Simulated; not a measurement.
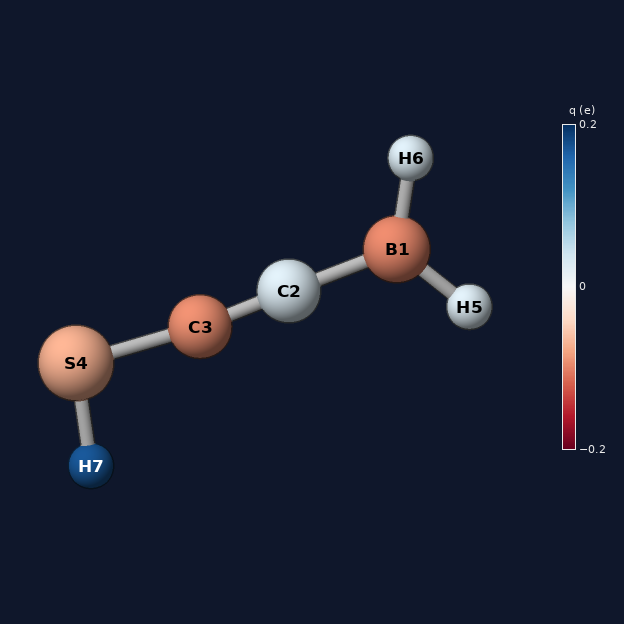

Atoms are coloured by their Mulliken charges. The computed structure is the end point of a PBE0-D4/def2-TZVP optimisation. No frequency run is at hand to confirm it as a minimum. Method: RKS PBE0-D4/def2-TZVP.

Question: Which atom carries the highest charge (most positive or least negative)?

Answer: H7 (0.17 e).

Question: And the lowest?

Answer: B1 (−0.10 e).

List the Mulliken charges.

```csv
atom,value (e)
B1,−0.10
C2,0.03
C3,−0.09
S4,−0.07
H5,0.03
H6,0.03
H7,0.17
```

Mulliken values depend strongly on the basis set and can even reverse the polarity of a bond.

The PBE0-D4/def2-TZVP run behind this (7 atoms in its input) took 17 s on 2 threads of Arm Neoverse V2. The host was shared, and the program was a development build.
